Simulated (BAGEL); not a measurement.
# doublet CN: levels of theory compared

Wanted: a comparison of 5 runs (UHF/STO-3G, ROHF/6-31G*, ROHF/aug-cc-pVTZ, UHF/aug-cc-pVTZ, CASPT2(9,8)/6-31G*) of doublet CN. 

The calculation is run with BAGEL 1.2.2.

### Step 1. The structure to begin with

CN: 2 atoms, total charge 0, spin state doublet. SMILES of the parent species: `[C-]#N`. The shape is that of a PBE0-D4/def2-TZVPD optimisation. That shape belongs to the parent species and isn't relaxed for this state.

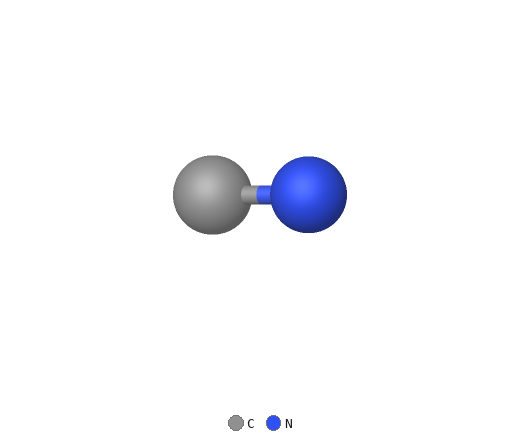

The structure, seen from a chosen angle (carbon grey, nitrogen blue).

### Step 2. A single-point energy at UHF/STO-3G (density fitting with qzvpp-jkfit) (run 1)

File job.json:

```json
{ "bagel": [

{
  "title": "molecule",
  "basis": "sto-3g",
  "df_basis": "qzvpp-jkfit",
  "angstrom": true,
  "geometry": [
    { "atom": "C", "xyz": [    0.499700,   -0.161700,    0.257300 ] },
    { "atom": "N", "xyz": [   -0.499700,    0.161700,   -0.257300 ] }
  ]
},
{ "title": "uhf", "nopen": 1 },
{ "title": "print", "file": "orbitals.molden", "orbitals": true }

]}
```

Command:

```bash
BAGEL_NUM_THREADS=1 BAGEL job.json > job.out
```

What it wrote:

```text
* using 1 threads per process

  ===============================================================
  ===============================================================

  *** Geometry ***

  { "atom" : "C", "xyz" : [      0.944296,     -0.305569,      0.486227 ] },
  { "atom" : "N", "xyz" : [     -0.944296,      0.305569,     -0.486227 ] },

  Number of auxiliary basis functions:      152

  Since a DF basis is specified, we compute 2- and 3-index integrals:
    o Being stored without compression. Storage requirement is 0.000 GB

  Number of basis functions:       10
  Number of electrons      :       13

    * METHOD: MOLECULE                             0.02

  *** Open-shell HF ***

  === Nuclear Repulsion ===
    19.0009562819

      * DIIS with orbital gradients will be used.

  === UHF iteration (sto-3g) ===
      0        -90.94186660          0.09023613           0.00
      1        -90.93553548          0.10427283           0.00
      2        -90.92998259          0.11255547           0.00
      3        -90.99356646          0.00769317           0.00
      4        -90.99709387          0.00795129           0.00
      5        -91.00704846          0.02600861           0.00
[... 12 lines of this table left out ...]
     18        -91.02120561          0.00000003           0.00
     19        -91.02120561          0.00000000           0.00
    * SCF iteration converged.

    * S^2 (UHF) is 1.2634

    * Permanent dipole moment:
           (   -0.636731,     0.206042,    -0.327859) a.u.

    * METHOD: UHF                                  0.04

    * METHOD: PRINT                                0.00

  ===============================================================
```

It took 0.22 s on 1 thread of Arm Neoverse V2, shared host.

### Step 3. A single-point energy at ROHF/6-31G(d) (density fitting with qzvpp-jkfit, spherical functions) (run 2)

File job.json:

```json
{ "bagel": [

{
  "title": "molecule",
  "basis": "6-31gs.json",
  "df_basis": "qzvpp-jkfit",
  "angstrom": true,
  "geometry": [
    { "atom": "C", "xyz": [       0.499700,      -0.161700,       0.257300 ] },
    { "atom": "N", "xyz": [      -0.499700,       0.161700,      -0.257300 ] }
  ]
},

{ "title": "rohf", "nopen": 1 },

{ "title": "print", "file": "orbitals.molden", "orbitals": true }

]}
```

The basis set 6-31G* is read from a file made from the Basis Set Exchange's data (not shown).

Command:

```bash
BAGEL_NUM_THREADS=1 BAGEL job.json > job.out
```

What it wrote:

```text
* using 1 threads per process

  ===============================================================
  ===============================================================

  *** Geometry ***

  { "atom" : "C", "xyz" : [      0.944296,     -0.305569,      0.486227 ] },
  { "atom" : "N", "xyz" : [     -0.944296,      0.305569,     -0.486227 ] },

  Number of auxiliary basis functions:      152

  Since a DF basis is specified, we compute 2- and 3-index integrals:
    o Being stored without compression. Storage requirement is 0.001 GB

  Number of basis functions:       28
  Number of electrons      :       13

    * METHOD: MOLECULE                             0.02

  *** Open-shell HF ***

  === Nuclear Repulsion ===
    19.0009562819

      * DIIS with orbital gradients will be used.

  === ROHF iteration (6-31gs.json) ===
      0        -92.06020945          0.08708313           0.00
      1        -92.03043888          0.10433043           0.00
      2        -92.00002136          0.11667084           0.00
      3        -92.17626542          0.00597460           0.00
      4        -92.17826881          0.00615277           0.00
      5        -92.18193911          0.00494035           0.00
[... 10 lines of this table left out ...]
     16        -92.18696998          0.00000003           0.00
     17        -92.18696998          0.00000001           0.00
    * SCF iteration converged.

    * S^2 (ROHF) is 0.7500

    * Permanent dipole moment:
           (   -0.756088,     0.244666,    -0.389316) a.u.

    * METHOD: ROHF                                 0.06

    * METHOD: PRINT                                0.00

  ===============================================================
```

Wall time 0.24 s (1 thread of Arm Neoverse V2, shared host).

Runs 3 to 4 aren't shown in full; the table further down has their settings and results.

### Step 4. A single-point energy at CASPT2(9,8)/6-31G(d) (density fitting with qzvpp-jkfit, spherical functions) (run 5)

File caspt2.json:

```json
{ "bagel" : [

{
  "title" : "molecule",
  "basis" : "6-31gs.json",
  "df_basis" : "qzvpp-jkfit",
  "angstrom" : true,
  "geometry" : [
    { "atom" : "C", "xyz" : [       0.499700,      -0.161700,       0.257300 ] },
    { "atom" : "N", "xyz" : [      -0.499700,       0.161700,      -0.257300 ] }
  ]
},

{ "title" : "hf", "charge" : 1 },

{ "title" : "casscf", "nstate" : 1, "nact" : 8, "nclosed" : 2, "nspin" : 1, "maxiter" : 200, "natocc" : true },

{ "title" : "print", "file" : "orbitals.molden", "orbitals" : true },

{ "title" : "smith", "method" : "caspt2", "ms" : true, "xms" : true, "sssr" : true, "shift" : 0.0, "ncore" : 2 }

]}
```

The basis set 6-31G* is read from a file made from the Basis Set Exchange's data (not shown).

Command:

```bash
BAGEL_NUM_THREADS=1 BAGEL caspt2.json > caspt2.out
```

What it wrote:

```text
* using 1 threads per process

  ===============================================================
  ===============================================================

  *** Geometry ***

  { "atom" : "C", "xyz" : [      0.944296,     -0.305569,      0.486227 ] },
  { "atom" : "N", "xyz" : [     -0.944296,      0.305569,     -0.486227 ] },

  Number of auxiliary basis functions:      152

  Since a DF basis is specified, we compute 2- and 3-index integrals:
    o Being stored without compression. Storage requirement is 0.001 GB

[... 18 lines left out ...]
    * SCF iteration converged.
[... 1 line left out ...]
    * Permanent dipole moment:
[... 22 lines left out ...]
    * Second-order optimization converged. *
[... 13 lines left out ...]
     * ci vector, state   0, <S^2> = 0.7500
[... 23 lines left out ...]
    * Zeroth order energy : state  0       -5.7701411726

    * CASPT2 iteration is performed using redundant basis

      ---- iteration ----

        0    -0.13045926     0.00841736      0.11
        1    -0.13105534     0.00062330      0.11
        2    -0.13106123     0.00006992      0.12
        3    -0.13106130     0.00000775      0.11
        4    -0.13106131     0.00000081      0.11

      -------------------

    * CASPT2 energy : state  0      -92.4704745350
        reference weight              0.9617151589

    * METHOD: SMITH                                1.58

  ===============================================================
```

Wall time 2.5 s (1 thread of Arm Neoverse V2, shared host); peak memory 0.24 GiB.

### Step 5. The series

```
run                                                                       level  iteration cap  active rule  energy (Eh)  dipole moment (D)   ⟨S²⟩  wall time
  1                               UHF/STO-3G (density fitting with qzvpp-jkfit)              –            –   -91.021206               1.89  1.263     0.22 s
  2         ROHF/6-31G* (density fitting with qzvpp-jkfit, spherical functions)              –            –   -92.186970               2.25  0.750     0.24 s
  3                         ROHF/aug-cc-pVTZ (density fitting with qzvpp-jkfit)              –            –   -92.218790               2.30  0.750     0.54 s
  4                          UHF/aug-cc-pVTZ (density fitting with qzvpp-jkfit)              –            –   -92.235757               2.19  1.149      0.6 s
  5  CASPT2(9,8)/6-31G* (density fitting with qzvpp-jkfit, spherical functions)            200      valence   -92.470475                  –      –      2.5 s
```

### Step 6. Outcome

| quantity | value |
| --- | --- |
| run 5: total energy | -92.47047 Eh |

**Reading.** Over runs 1, 2, 3, 4 the dipole moment (its size) runs from 1.89 D (UHF/STO-3G) to 2.30 D (ROHF/aug-cc-pVTZ). The two ends differ in method and basis. In run 1 the basis is minimal, so the values are rough. Spin contamination of the reference: run 1 ⟨S²⟩ = 1.26, run 4 ⟨S²⟩ = 1.15. All runs together took 4.1 s, the longest 2.5 s.
